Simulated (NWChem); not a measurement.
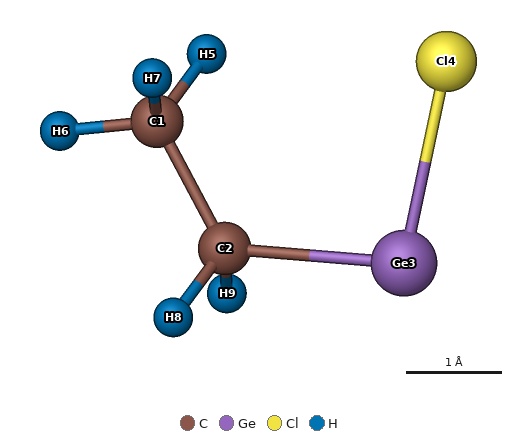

Figure 1. The input geometry (ball-and-stick view, seen at a tilt; atoms are numbered from 1 in the order of the input). Sticks mark near contacts.

## Energy and gradient calculation of C2H5ClGe

- system: C2H5ClGe
- method: PBE0/def2-SVP, RKS (NWChem 7.3.0)

The geometry comes from this level: PBE0-D4/def2-TZVP.

### Input
```
start c2h5clge
title "C2H5ClGe PBE0"
memory 2200 mb
geometry units angstroms noautosym nocenter noautoz
  C    -0.161700    0.922800   -0.026200
  C    -0.083000   -0.427500    0.659600
  Ge    0.544600   -2.051500   -0.311300
  Cl    0.831900   -1.193100   -2.312900
  H    -0.825000    0.891400   -0.892500
  H    -0.533000    1.696000    0.652500
  H     0.816600    1.241600   -0.391500
  H     0.562000   -0.391100    1.550500
  H    -1.064000   -0.734900    1.054800
end
basis spherical bse
  * library def2-SVP
end
dft
  xc pbe0
  mult 1
  grid fine
  convergence energy 1e-08
  maxiter 100
  mulliken
  print low
end
task dft gradient
```

Run on 1 thread of Intel Xeon (Sapphire Rapids), 16 GiB of memory available, shared host.

Launched with:
```bash
nwchem c2h5clge.nw > c2h5clge.out
```

### Log
```
Northwest Computational Chemistry Package (NWChem) 7.3.0
             --------------------------------------------------------

           Job information
           ---------------

    nwchem branch   = 7.3.0
    use scalapack   = T
    input           = c2h5clge.nw
    prefix          = c2h5clge.
    data base       = ./c2h5clge.db
    status          = startup
    nproc           =        1

           Memory information
           ------------------

    heap     =     72089596 doubles =      550.0 Mbytes
    stack    =     72089601 doubles =      550.0 Mbytes
    global   =    144179200 doubles =     1100.0 Mbytes (distinct from heap & stack)
    total    =    288358397 doubles =     2200.0 Mbytes
    verify   = yes
    hardfail = no

           Directory information
           ---------------------

  0 permanent = .
  0 scratch   = .

                                NWChem Input Module
                                -------------------

                                   C2H5ClGe PBE0
                                   -------------

 Scaling coordinates for geometry "geometry" by  1.889725989
 (inverse scale =  0.529177249)

                             Geometry "geometry" -> ""
                             -------------------------

 Output coordinates in angstroms (scale by  1.889725989 to convert to a.u.)

  No.       Tag          Charge          X              Y              Z
 ---- ---------------- ---------- -------------- -------------- --------------
    1 C                    6.0000    -0.16170000     0.92280000    -0.02620000
    2 C                    6.0000    -0.08300000    -0.42750000     0.65960000
    3 Ge                  32.0000     0.54460000    -2.05150000    -0.31130000
    4 Cl                  17.0000     0.83190000    -1.19310000    -2.31290000
    5 H                    1.0000    -0.82500000     0.89140000    -0.89250000
    6 H                    1.0000    -0.53300000     1.69600000     0.65250000
    7 H                    1.0000     0.81660000     1.24160000    -0.39150000
    8 H                    1.0000     0.56200000    -0.39110000     1.55050000
    9 H                    1.0000    -1.06400000    -0.73490000     1.05480000

      Atomic Mass
      -----------

      C                 12.000000
      Ge                73.921900
      Cl                34.968850
      H                  1.007825

 Effective nuclear repulsion energy (a.u.)     325.8065965994

            Nuclear Dipole moment (a.u.)
            ----------------------------
        X                 Y               Z
 ---------------- ---------------- ----------------
    54.9114688036  -151.6616599669   -82.2157416674

            XYZ format geometry
            -------------------
     9
 geometry
 C                    -0.16170000     0.92280000    -0.02620000
 C                    -0.08300000    -0.42750000     0.65960000
 Ge                    0.54460000    -2.05150000    -0.31130000
 Cl                    0.83190000    -1.19310000    -2.31290000
 H                    -0.82500000     0.89140000    -0.89250000
 H                    -0.53300000     1.69600000     0.65250000
 H                     0.81660000     1.24160000    -0.39150000
 H                     0.56200000    -0.39110000     1.55050000
 H                    -1.06400000    -0.73490000     1.05480000

 ==============================================================================
                                internuclear distances
 ------------------------------------------------------------------------------
       center one      |      center two      | atomic units |  angstroms
 ------------------------------------------------------------------------------
    2 C                |   1 C                |     2.86580  |     1.51652
    3 Ge               |   2 C                |     3.76710  |     1.99347
    4 Cl               |   3 Ge               |     4.15129  |     2.19677
    5 H                |   1 C                |     2.06268  |     1.09153
    6 H                |   1 C                |     2.06693  |     1.09377
    7 H                |   1 C                |     2.06331  |     1.09186
    8 H                |   2 C                |     2.07960  |     1.10048
    9 H                |   2 C                |     2.08131  |     1.10138
 ------------------------------------------------------------------------------
                         number of included internuclear distances:          8
 ==============================================================================

 ==============================================================================
                                 internuclear angles
 ------------------------------------------------------------------------------
        center 1       |       center 2       |       center 3       |  degrees
 ------------------------------------------------------------------------------
    2 C                |   1 C                |   5 H                |   111.40
    2 C                |   1 C                |   6 H                |   111.50
    2 C                |   1 C                |   7 H                |   111.39
    5 H                |   1 C                |   6 H                |   107.85
    5 H                |   1 C                |   7 H                |   106.70
    6 H                |   1 C                |   7 H                |   107.78
    1 C                |   2 C                |   3 Ge               |   121.43
    1 C                |   2 C                |   8 H                |   111.53
    1 C                |   2 C                |   9 H                |   111.38
    3 Ge               |   2 C                |   8 H                |   103.69
    3 Ge               |   2 C                |   9 H                |   103.17
    8 H                |   2 C                |   9 H                |   103.93
    2 C                |   3 Ge               |   4 Cl               |    99.59
 ------------------------------------------------------------------------------
                            number of included internuclear angles:         13
 ==============================================================================

 Summary of "ao basis" -> "" (spherical)
 ------------------------------------------------------------------------------
       Tag                 Description            Shells   Functions and Types
 ---------------- ------------------------------  ------  ---------------------
 *                          def2-SVP                  on all atoms

                                 NWChem DFT Module
                                 -----------------

                                   C2H5ClGe PBE0

                      Basis "ao basis" -> "ao basis" (spherical)
                      -----
  [basis functions not shown]

 Summary of "ao basis" -> "ao basis" (spherical)
 ------------------------------------------------------------------------------
       Tag                 Description            Shells   Functions and Types
 ---------------- ------------------------------  ------  ---------------------
 C                          def2-SVP                 6       14   3s2p1d
 Ge                         def2-SVP                12       32   5s4p3d
 Cl                         def2-SVP                 8       18   4s3p1d
 H                          def2-SVP                 3        5   2s1p

  Caching 1-el integrals
   Time after variat. SCF:      0.6

     ---------------------------------------------
      Total Density - Mulliken Population Analysis
     ---------------------------------------------

    Atom       Charge   Shell Charges
 -----------   ------   -------------------------------------------------------
    1 C    6     6.25   1.99  0.95  0.18  2.06  1.04  0.03
    2 C    6     6.60   1.99  0.98  0.29  2.08  1.23  0.02
    3 Ge  32    31.15   2.00  2.00  2.00  1.33  0.55  6.00  5.98  0.66  0.55  8.15  1.80  0.14
    4 Cl  17    17.53   2.00  1.99  1.23  0.73  5.94  2.18  3.44  0.01
    5 H    1     0.90   0.68  0.20  0.03
    6 H    1     0.91   0.68  0.20  0.03
    7 H    1     0.90   0.68  0.20  0.03
    8 H    1     0.88   0.66  0.19  0.03
    9 H    1     0.88   0.66  0.19  0.03
   Time prior to 1st pass:      0.6

           Memory utilization after 1st SCF pass:
           Heap Space remaining (MW):       35.49            35494156
          Stack Space remaining (MW):       72.09            72088820

   convergence    iter        energy       DeltaE   RMS-Dens  Diis-err    time
 ---------------- ----- ----------------- --------- --------- ---------  ------
 d= 0,ls=0.0,diis     1  -2615.4273518662 -2.94D+03  1.06D-02  3.58D-01     3.2
 d= 0,ls=0.0,diis     2  -2615.4317698996 -4.42D-03  6.19D-03  2.66D-01     5.3
 d= 0,ls=0.0,diis     3  -2615.4730106263 -4.12D-02  1.52D-03  3.53D-02     7.7
 d= 0,ls=0.0,diis     4  -2615.4775115511 -4.50D-03  2.12D-04  2.07D-03    10.1
 d= 0,ls=0.0,diis     5  -2615.4776350275 -1.23D-04  8.64D-05  5.87D-05    12.5
  Resetting Diis
 d= 0,ls=0.0,diis     6  -2615.4776401531 -5.13D-06  2.87D-05  1.02D-05    14.9
 d= 0,ls=0.0,diis     7  -2615.4776415771 -1.42D-06  1.39D-05  6.75D-07    17.3
 d= 0,ls=0.0,diis     8  -2615.4776415252  5.19D-08  7.45D-06  1.13D-06    19.8
 d= 0,ls=0.0,diis     9  -2615.4776416606 -1.35D-07  8.06D-07  5.49D-09    22.2
 d= 0,ls=0.0,diis    10  -2615.4776416613 -7.10D-10  2.06D-07  7.21D-10    24.6

         Total DFT energy =    -2615.477641661289
      One electron energy =    -4284.846372180693
           Coulomb energy =     1463.079006171426
    Exchange-Corr. energy =     -119.516872251421
 Nuclear repulsion energy =      325.806596599400

 Numeric. integr. density =       65.999994575244

     Total iterative time =     24.0s

     ---------------------------------------------
      Total Density - Mulliken Population Analysis
     ---------------------------------------------

    Atom       Charge   Shell Charges
 -----------   ------   -------------------------------------------------------
    1 C    6     6.04   1.99  0.89  0.15  2.11  0.88  0.03
    2 C    6     6.36   1.99  0.90  0.29  2.08  1.08  0.03
    3 Ge  32    31.57   2.00  2.00  2.00  1.47  0.41  6.00  5.97  0.96  0.63  8.10  1.81  0.23
    4 Cl  17    17.29   2.00  1.99  1.25  0.72  5.93  2.12  3.27  0.02
    5 H    1     0.95   0.74  0.19  0.02
    6 H    1     0.96   0.74  0.19  0.02
    7 H    1     0.95   0.74  0.19  0.02
    8 H    1     0.93   0.73  0.17  0.03
    9 H    1     0.93   0.73  0.18  0.03

     -------------------------------------------
      Total Density - Lowdin Population Analysis
     -------------------------------------------

    Atom       Charge   Shell Charges
 -----------   ------   -------------------------------------------------------
    1 C    6     6.08   1.96  0.57  0.30  1.90  1.27  0.07
    2 C    6     6.24   1.96  0.60  0.33  1.90  1.38  0.06
    3 Ge  32    31.79   2.00  2.00  1.97  1.09  0.62  5.99  5.80  1.12  0.92  7.80  2.04  0.44
    4 Cl  17    17.06   2.00  1.96  1.05  0.81  5.82  2.25  3.16  0.02
    5 H    1     0.97   0.64  0.26  0.07
    6 H    1     0.97   0.64  0.26  0.07
    7 H    1     0.97   0.64  0.26  0.07
    8 H    1     0.96   0.63  0.26  0.07
    9 H    1     0.96   0.63  0.26  0.07

                         DFT ENERGY GRADIENTS

    atom               coordinates                        gradient
                 x          y          z           x          y          z
   1 C      -0.305569   1.743839  -0.049511   -0.000083   0.003936  -0.002567
   2 C      -0.156847  -0.807858   1.246463   -0.001349  -0.001217   0.005364
   3 Ge      1.029145  -3.876773  -0.588272    0.000082   0.002418  -0.002452
   4 Cl      1.572063  -2.254632  -4.370747   -0.000360  -0.001278   0.002662
   5 H      -1.559024   1.684502  -1.686580    0.003367   0.000049   0.004763
   6 H      -1.007224   3.204975   1.233046    0.001883  -0.004133  -0.003395
   7 H       1.543150   2.346284  -0.739828   -0.005031  -0.001830   0.002114
   8 H       1.062026  -0.739072   2.930020   -0.003075   0.000218  -0.004431
   9 H      -2.010668  -1.388760   1.993283    0.004567   0.001837  -0.002056

 Task  times  cpu:       31.9s     wall:       31.9s
 Total times  cpu:       31.9s     wall:       31.9s
```

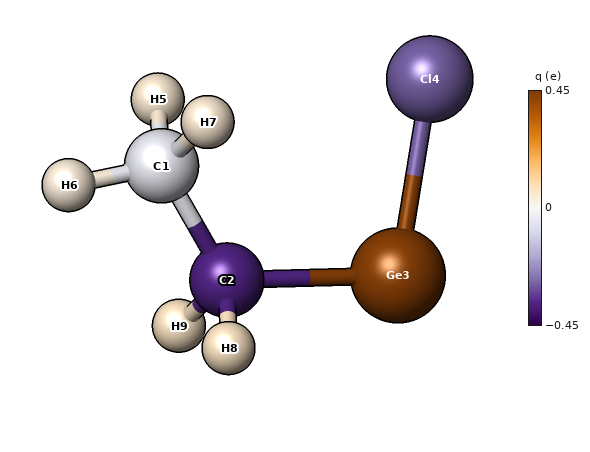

Figure 2. Mulliken charges, as the colour of each atom (ball-and-stick view, seen at a tilt; atoms are numbered from 1 in the order of the input). By element: C −0.36 to −0.04, Ge +0.43, Cl −0.29 and H +0.04 to +0.07 e.

### Results in brief

- outcome: converged
- total energy: −2615.477642 hartree
- largest force: 0.300 eV/Å
- wall time: 33 s
- peak memory: 0.13 GiB
